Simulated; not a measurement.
# Simulated STM of Al(110)-(2x1)-O added row, part 2 of 3

Aim: Tersoff-Hamann images and vacuum spectra of Al(110)-(2x1)-O added row.

Plane-wave DFT, PBE-D3(BJ), built-in PAW (the session's first sound run).

So far, work function, upper face (eV): step 2 (relaxing the slab) 4.04.

### Step 3. Images and spectra

This step: plane-wave DFT, PBE-D3(BJ), built-in PAW; Tersoff-Hamann images.

In the Tersoff-Hamann model the current follows the density of the states between the Fermi level and the bias, at the tip's place. That density is a faint tail, so the mesh is dense, empty bands are added and converged tightly, and narrow windows give the spectrum.

The input, input.yaml:

```yaml
crystal:
  lattice:
    - [4.05, 0.0, 0.0]
    - [0.0, 5.7275649276, 0.0]
    - [0.0, 0.0, 22.8275649276]
  atoms:
    - { symbol: Al, position: [0.0, 0.0, 0.3723568426] }
    - { symbol: Al, position: [0.0, 0.5, 0.3723568426] }
    - { symbol: Al, position: [0.5, 0.25, 0.4350832541] }
    - { symbol: Al, position: [0.5, 0.75, 0.4350832541] }
    - { symbol: Al, position: [0.0, 0.0, 0.4933096197] }
    - { symbol: Al, position: [0.0, 0.5, 0.5000498335] }
    - { symbol: Al, position: [0.5, 0.2669795877, 0.5557107987] }
    - { symbol: Al, position: [0.5, 0.7330204123, 0.5557107987] }
    - { symbol: Al, position: [0.0, 0.0, 0.6211210949] }
    - { symbol: O, position: [0.5, 0.0, 0.6058090589] }
kpoints:
  mp_grid: { grid: [16, 10, 1] }
hamiltonian:
  xc: pbe
  dispersion: d3bj
scf:
  occupations: { method: fermi_dirac, width: 0.05 }
  convergence: { dr2_threshold: 1.0e-09 }
  n_extra_bands: 22
efield:
  axis: 3
  dipole_correction: true
  ramp_position: 0.97
  ramp_width: 0.06
output:
  band_densities:
    - { e_range: [-0.3, 0] }
    - { e_range: [-1.0, 0] }
    - { e_range: [-2.0, 0] }
    - { e_range: [0, 0.3] }
    - { e_range: [0, 1.0] }
    - { e_range: [0, 2.0] }
    - { e_range: [-2.0, -1.8] }
    - { e_range: [-1.8, -1.6] }
    - { e_range: [-1.6, -1.4] }
    - { e_range: [-1.4, -1.2] }
    - { e_range: [-1.2, -1.0] }
    - { e_range: [-1.0, -0.8] }
    - { e_range: [-0.8, -0.6] }
    - { e_range: [-0.6, -0.4] }
    - { e_range: [-0.4, -0.2] }
    - { e_range: [-0.2, 0.0] }
    - { e_range: [0.0, 0.2] }
    - { e_range: [0.2, 0.4] }
    - { e_range: [0.4, 0.6] }
    - { e_range: [0.6, 0.8] }
    - { e_range: [0.8, 1.0] }
    - { e_range: [1.0, 1.2] }
    - { e_range: [1.2, 1.4] }
    - { e_range: [1.4, 1.6] }
    - { e_range: [1.6, 1.8] }
    - { e_range: [1.8, 2.0] }
  band_residual_tolerance: 0.0001
  dos: { projected: true, e_range: [-5, 4] }
  write_potential: true
  write_density: true
  volumetric_format: npy
```

Started as:

```sh
$ dft run input.yaml --threads 2 --pin off --max-ram 3072MiB --backend cpu --events-out ev --progress --plain --runs-dir out
```

Numbers of over 12 decimals in the logs are rounded to 6 here.

Output:

```text
[...]
Crystal: 10 atoms, lattice volume = 529.523 Å³
Basis set: ecut = 420 eV, 10391 PW (Γ)
Bands: 39, of which v1, the nominal top of the filled ones, is band 17 counted from 1 (16 counted from 0)
Symmetry: 4 space group operations
[...]
k-points: 54 of 160
[...]
SCF iter   1: F=—  HF=-5404.452740 eV  |F-HF|=—  |Δ(HF+E_count)|=         —  Δρ=2.05e-3  dr2=4.04e-2  ethr=1.77e-3  p=-0.025 e·Å  D=-8.66e-3 V/Å  ΔV_dip=0.20 eV  dr2_dipole=5.16e-6  V_vac-E_F(+/−)=4.25/4.05 eV  ⟨swp⟩=8.2  Hψ=12280  notcnv=0  defer=458
[...]
SCF iter   8: F=-5404.452962 eV  HF=-5404.452962 eV  |F-HF|=9.09e-11  |Δ(HF+E_count)|=   1.05e-8  Δρ=2.04e-7  dr2=9.08e-10  ethr=3.03e-12  p=-0.003 e·Å  D=-8.76e-4 V/Å  ΔV_dip=0.02 eV  dr2_dipole=1.90e-10  V_vac-E_F(+/−)=4.08/4.06 eV  ⟨swp⟩=23.7  Hψ=18676  notcnv=0
SCF 1 converged in 8 iterations: F = -5404.452962 eV  dr2 = 9.08e-10
[...]
SCF converged after 8 iterations
Free energy (F): -5404.452962 eV
[...]
Internal energy: -5404.417425 eV  (E = F + TS)
E sigma→0 (E₀):  -5404.435194 eV
Entropy (-TS):   -0.035537 eV (-3.554 meV/atom)
Fermi energy:    -0.444334 eV
Dipole field:    D = -0.000887 V/Å  (p = -0.002596 e·Å, saw-weighted, corrected)
Work function:   Φ+ = 4.0798 eV   Φ− = 4.0596 eV
[...]
--- Band table (eV; the first three rows and the last of 54) ---
  k-point 0: bands = [... 13 lower, -1.3313, -0.8768, -0.2224, -0.1982, 0.1265, 1.2790, 1.3517, 1.4723, ... 18 higher]
  k-point 1: bands = [... 13 lower, -1.3813, -1.0277, -0.2079, -0.0006, 0.2870, 0.6482, 1.0708, 1.9467, ... 18 higher]
  k-point 2: bands = [... 13 lower, -1.4202, -0.9713, -0.2852, 0.0720, 0.1570, 0.6224, 0.8160, 1.5768, ... 18 higher]
  k-point 53: bands = [... 13 lower, -1.7793, -1.5354, -0.4938, -0.0504, 0.3492, 0.8946, 1.0128, 1.0225, ... 18 higher]
--- Band densities, each state counted as filled ---
  window                                       electrons  max residual (eV)  cut levels
  e_range: [-0.3, 0]                            1.437500             8.1e-6           0
  e_range: [-1, 0]                              4.100000             8.1e-6           0
  e_range: [-2, 0]                              7.950000             8.1e-6           0
  e_range: [0, 0.3]                             1.387500             3.6e-5           0
  e_range: [0, 1]                               4.737500             3.9e-5           0
  e_range: [0, 2]                               9.762500             3.9e-5           0
  e_range: [-2, -1.8]                           0.650000             5.1e-6           0
  e_range: [-1.8, -1.6]                         0.712500             4.8e-6           0
  e_range: [-1.6, -1.4]                         0.650000             5.4e-6           0
  e_range: [-1.4, -1.2]                         0.887500             5.5e-6           0
  e_range: [-1.2, -1]                           0.950000             6.3e-6           0
  e_range: [-1, -0.8]                           0.637500             5.5e-6           0
  e_range: [-0.8, -0.6]                         1.000000             5.5e-6           0
  e_range: [-0.6, -0.4]                         0.662500             6.3e-6           0
  e_range: [-0.4, -0.2]                         1.025000             6.4e-6           0
  e_range: [-0.2, 0]                            0.775000             8.1e-6           0
  e_range: [0, 0.2]                             0.875000             3.6e-5           0
  e_range: [0.2, 0.4]                           0.775000             3.4e-5           0
  e_range: [0.4, 0.6]                           0.912500             3.9e-5           0
  e_range: [0.6, 0.8]                           1.012500             3.5e-5           0
  e_range: [0.8, 1]                             1.162500             3.4e-5           0
  e_range: [1, 1.2]                             0.975000             3.3e-5           0
  e_range: [1.2, 1.4]                           0.800000             3.5e-5           0
  e_range: [1.4, 1.6]                           1.337500             3.4e-5           0
  e_range: [1.6, 1.8]                           0.987500             3.2e-5           0
  e_range: [1.8, 2]                             0.925000             2.0e-5           0
```

Wall time 2.3 min (2 threads of Arm Neoverse N1, shared host); peak memory 1.5 GiB; 4.6 min of CPU time.

The column dr2 measures how far the density is from self-consistency, as an energy; F and HF (Harris–Foulkes) agree once it is small.

This step gave:

```
energy at zero smearing        : -5404.4352 eV
work function, upper face      : 4.080 eV
work function, lower face      : 4.060 eV
dipole along the normal        : -0.002596 e·Å
decay constant at -0.3 V       : 1.181 Å⁻¹
decay constant at -1 V         : 1.198 Å⁻¹
decay constant at -2 V         : 1.201 Å⁻¹
decay constant at +0.3 V       : 1.105 Å⁻¹
decay constant at +1 V         : 0.9697 Å⁻¹
decay constant at +2 V         : 0.9269 Å⁻¹
step between the vacuum levels : 0.02025 eV
```

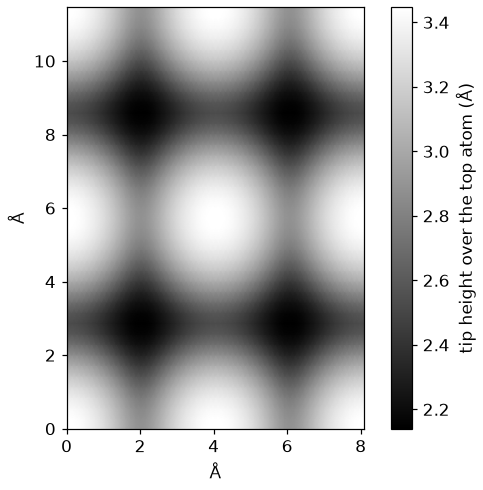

Tip height over the top atom over a1 and a2. Constant current at the density 1.164e-03 e/Å^3, sample bias +2 V. The cell is repeated, with its origin at the lower left corner.

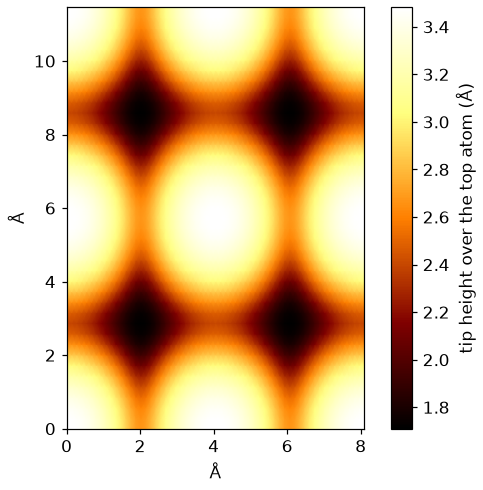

Tip height over the top atom over a1 and a2. Constant current at the density 2.967e-04 e/Å^3, sample bias -1 V. The cell is repeated, with its origin at the lower left corner.

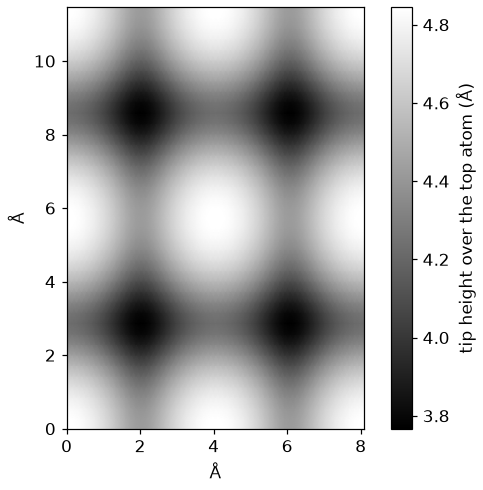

Tip height over the top atom over a1 and a2. Constant current at the density 8.302e-06 e/Å^3, sample bias -1 V. The cell is repeated, with its origin at the lower left corner.

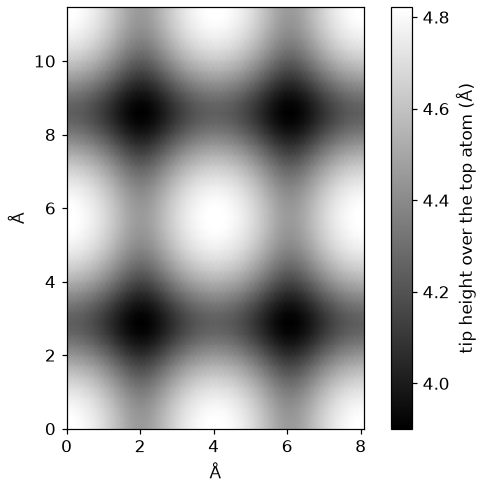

Tip height over the top atom over a1 and a2. Constant current at the density 1.077e-05 e/Å^3, sample bias -2 V. The cell is repeated, with its origin at the lower left corner.

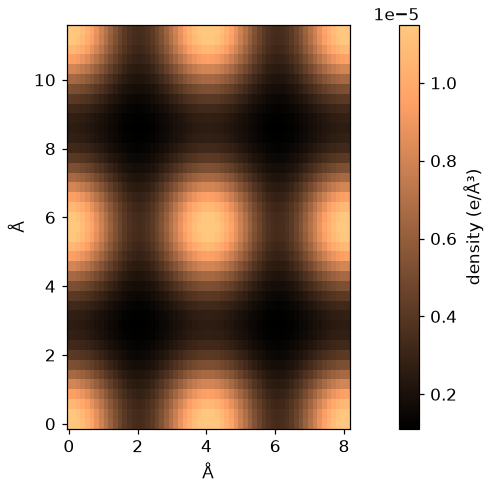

Density over a1 and a2. Constant height 4.5 Å over the top atom, sample bias -0.3 V. The cell is repeated, with its origin at the lower left corner.

The local density of states 4 A over the top atom by energy, zero at the Fermi level; values in e/(Å³ eV):

| energy (eV) | mean over the cell | over O (atom 10) | over Al (atom 9) |
| --- | --- | --- | --- |
| -1.90 | 1.4e-6 | 2.0e-6 | 3.4e-6 |
| -1.70 | 4.9e-6 | 5.4e-6 | 9.4e-6 |
| -1.50 | 6.2e-6 | 6.6e-6 | 1.2e-5 |
| -1.30 | 1.4e-5 | 1.5e-5 | 2.9e-5 |
| -1.10 | 1.6e-5 | 1.7e-5 | 3.4e-5 |
| -0.90 | 1.2e-5 | 1.1e-5 | 2.9e-5 |
| -0.70 | 2.5e-5 | 2.3e-5 | 6.8e-5 |
| -0.50 | 2.1e-5 | 1.9e-5 | 5.8e-5 |
| -0.30 | 4.4e-5 | 2.6e-5 | 1.3e-4 |
| -0.10 | 3.6e-5 | 2.7e-5 | 1.1e-4 |
| 0.10 | 2.4e-5 | 2.8e-5 | 6.1e-5 |
| 0.30 | 3.5e-5 | 4.1e-5 | 7.0e-5 |
| 0.50 | 7.5e-5 | 8.7e-5 | 1.5e-4 |
| 0.70 | 1.2e-4 | 1.5e-4 | 2.3e-4 |
| 0.90 | 1.2e-4 | 1.2e-4 | 2.3e-4 |
| 1.10 | 7.1e-5 | 6.5e-5 | 1.4e-4 |
| 1.30 | 5.5e-5 | 5.5e-5 | 1.4e-4 |
| 1.50 | 2.2e-4 | 2.4e-4 | 4.1e-4 |
| 1.70 | 1.6e-4 | 1.7e-4 | 2.7e-4 |
| 1.90 | 6.3e-5 | 3.6e-5 | 1.6e-4 |

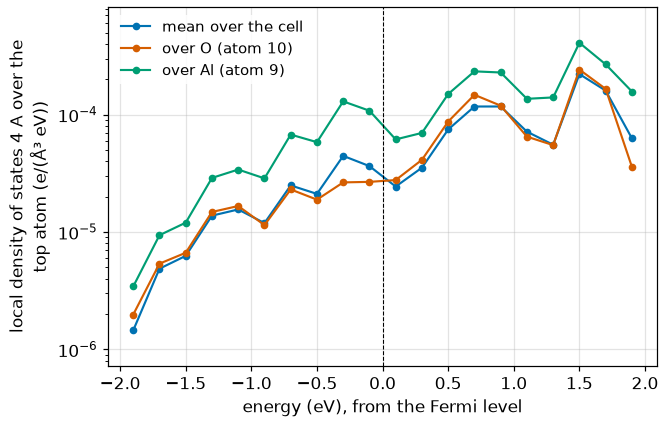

Local density of states 4 A over the top atom against energy.

States from -0.3 to 0 eV. The planar mean of the window's density by height over the top atom:

| height over the top atom (Å) | planar mean of the window's density (e/Å³) |
| --- | --- |
| 1.50 | 0.00382 |
| 1.75 | 0.00239 |
| 2.00 | 0.00143 |
| 2.25 | 8.4e-4 |
| 2.50 | 4.8e-4 |
| 2.75 | 2.7e-4 |
| 3.00 | 1.5e-4 |
| 3.25 | 8.6e-5 |
| 3.50 | 4.8e-5 |
| 3.75 | 2.7e-5 |
| 4.00 | 1.5e-5 |
| 4.25 | 8.2e-6 |
| 4.50 | 4.5e-6 |
| 4.75 | 2.5e-6 |
| 5.00 | 1.4e-6 |
| 5.25 | 7.6e-7 |
| 5.50 | 4.2e-7 |
| 5.75 | 2.3e-7 |
| 6.00 | 1.3e-7 |
| 6.25 | 7.3e-8 |
| 6.50 | 4.1e-8 |
| 6.75 | 2.3e-8 |
| 7.00 | 1.3e-8 |

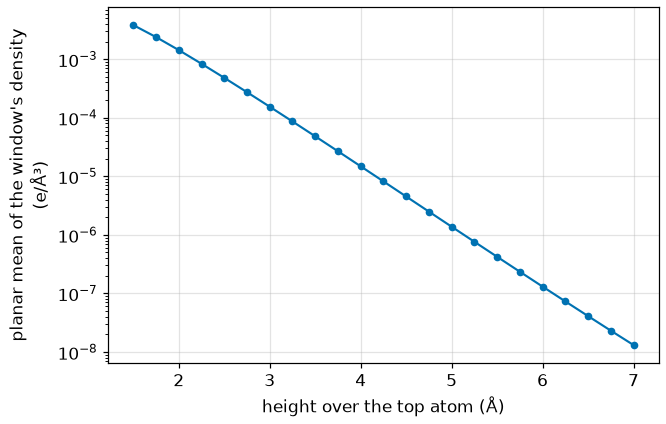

Planar mean of the window's density against height over the top atom.

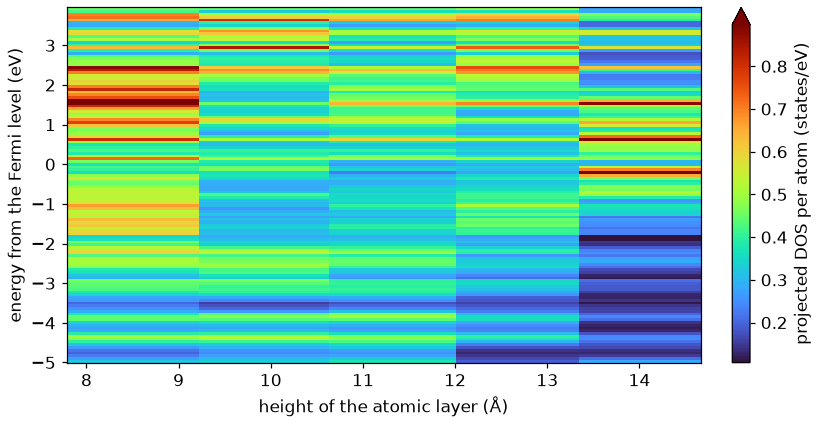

Projected DOS per atom over height of the atomic layer and energy from the Fermi level. Layers: Al2 Al2 Al2 Al2 AlO from below.

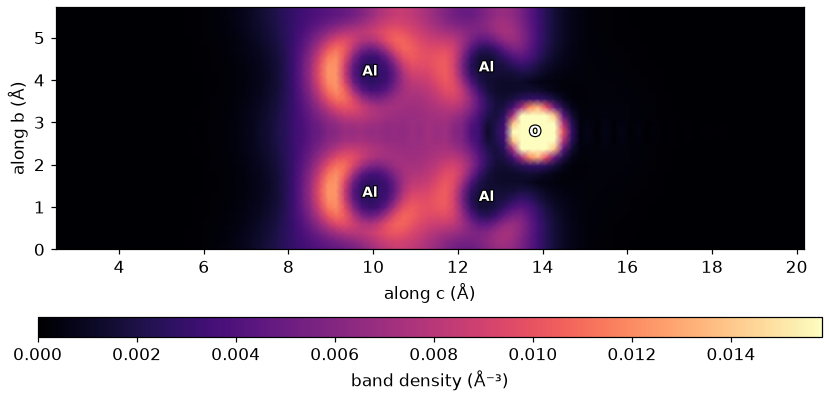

Band density in the cb plane at fractional x = 0.500, with atoms of Al and O within 0.2 Å of it. The map starts off the cell's origin, so that atoms lie inside it. The far vacuum is left out of the map.

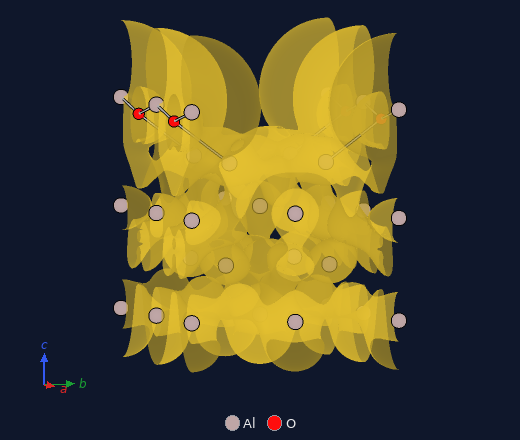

Surface of band density = 0.0065 Å⁻³, which holds about 70 % of the integral of its size. 2×1×1 cells are drawn.

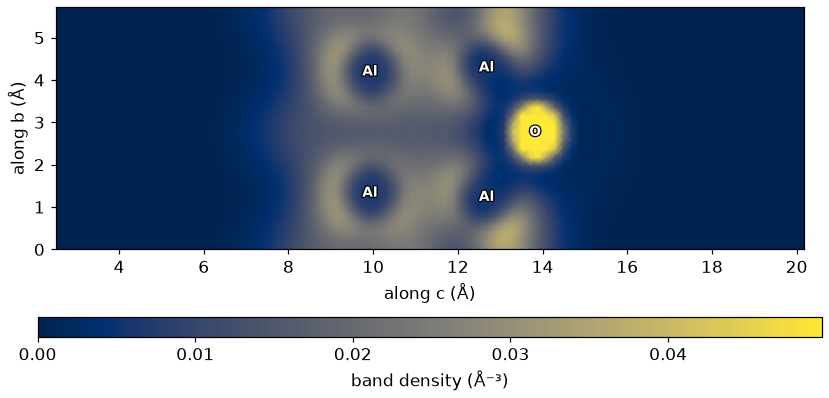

Band density in the cb plane at fractional x = 0.500, with atoms of Al and O within 0.2 Å of it. The map starts off the cell's origin, so that atoms lie inside it. The far vacuum is left out of the map.

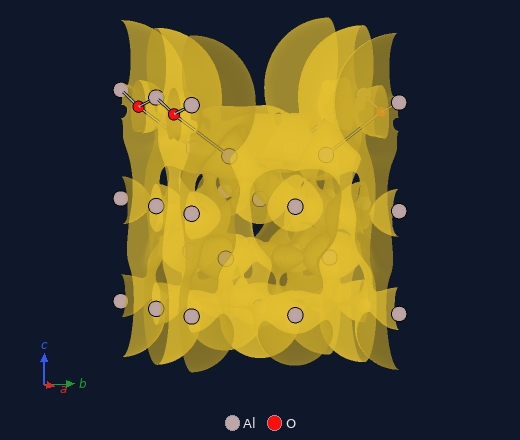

Surface of band density = 0.02 Å⁻³, which holds about 70 % of the integral of its size. 2×1×1 cells are drawn.

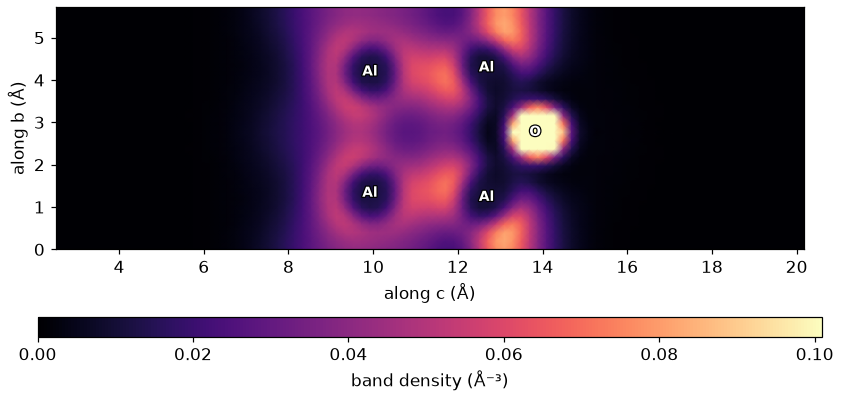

Band density in the cb plane at fractional x = 0.500, with atoms of Al and O within 0.2 Å of it. The map starts off the cell's origin, so that atoms lie inside it. The far vacuum is left out of the map.

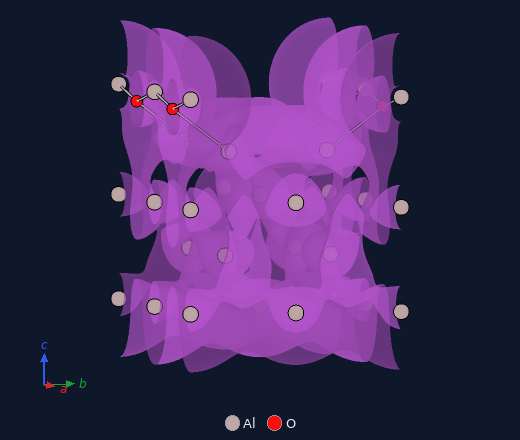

Surface of band density = 0.039 Å⁻³, which holds about 70 % of the integral of its size. 2×1×1 cells are drawn.

By hand: a state at energy E under a flat barrier decays with κ = 0.512 √(barrier in eV) Å⁻¹. For the window at +0.3 V the mean barrier is 4.08 − (+0.15) = 3.93 eV, so κ = 1.02 Å⁻¹ for states at the zone centre; the fit gives 1.10 Å⁻¹. It is larger, as for states with momentum along the surface, which decay faster.

Over the biases and setpoints the corrugation runs from 0.67 to 1.8 Å.

(Continued in part 3 of 3.)

[Logs are printed without paths, hosts, clocks, repeated set-up lines and the standing remarks that a program may print on its own settings, such as how far it seeks lower states.]

[Hosts, paths, dates, database ids (printed as entryN), source tags and the programs' standing remarks are cut or masked in the printed files.]
